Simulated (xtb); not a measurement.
## Geometry relaxation of GeNH2F2 (part 3 of 3)

The same run, continued: GeNH2F2, multiplicity 2, SMILES [NH2][Ge]([F])[F]; GFN2-xTB, ALPB solvent nitromethane (xtb 6.7.1). The geometry comes from this level: PBE0-D4/def2-TZVP.

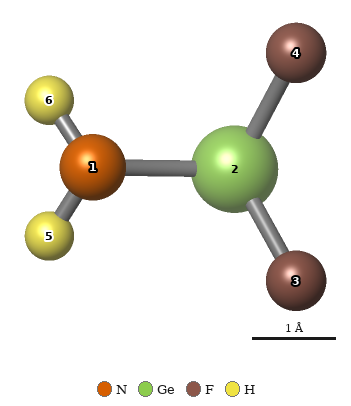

Fig. 1: The starting structure (ball-and-stick view, seen at a tilt; atoms are numbered from 1 in the order of the input). Sticks mark near contacts.

## Input file (mol.coord)
```
$coord
     -0.396842486171      1.609479740344     -0.638538457511  n
     -0.119619663689     -1.469073089284      0.935036486465  ge
      2.892792751577     -1.497796926378      2.235734978045  f
     -0.076344935435     -3.673438613660     -1.494962337191  f
     -0.224499463606      3.102174406186      0.548587493979  h
     -1.996117705442      1.807712010817     -1.672785565519  h
$end
```

## File input.inp
```
$opt
   microcycle=50
   hlow=0.05
$end
```

Launched with:
```bash
xtb mol.coord -u 1 --alpb nitromethane bar1M --gfn2 --wbo --input input.inp --opt | tee mol.out
```

## Key numbers

| quantity | value |
| --- | --- |
| outcome | converged |
| electrons treated | 25 |
| total energy | −15.414447 hartree |
| dispersion energy | −0.002435 hartree |
| solvation energy | −0.009677 hartree |
| basis functions | 24 |
| dipole moment | 6.32 D |
| hardware | 1 thread of AMD EPYC (Zen 3), 176 GiB of memory available, shared host |
| peak memory | 0.069 GiB |

Settings noted for this run: method = gfn2-xtb; task = optimise; x = {"opt_microcycles": 50, "hlow": 0.05}; partner = base; sm = ALPB; solvent = nitromethane.

Timing: the xtb run behind this (6 atoms in its input) took 0.09 s of wall time on one thread of AMD EPYC 7R43 (Zen 3). The machine was shared with other jobs, which can slow a run.
